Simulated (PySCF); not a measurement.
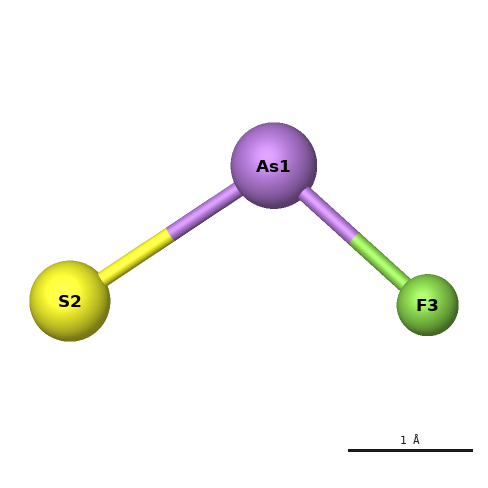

Orthographic view with a scale bar. The computed structure is the end point of a PBE0/def2-TZVP optimisation.

Give an XYZ file in the frame of the picture: x to the right, y up, z towards the viewer, origin at the mean of the atomic positions.

```xyz
3
AsSF
As   0.14   0.74  -0.06
S   -1.51  -0.35  -0.38
F    1.38  -0.39   0.44
```

Time and hardware: the calculation behind this (3 atoms in its input) took 40 s on 2 threads of Intel Xeon Platinum 8275CL (Skylake/Cascade Lake). The host was shared, so the time is rough.
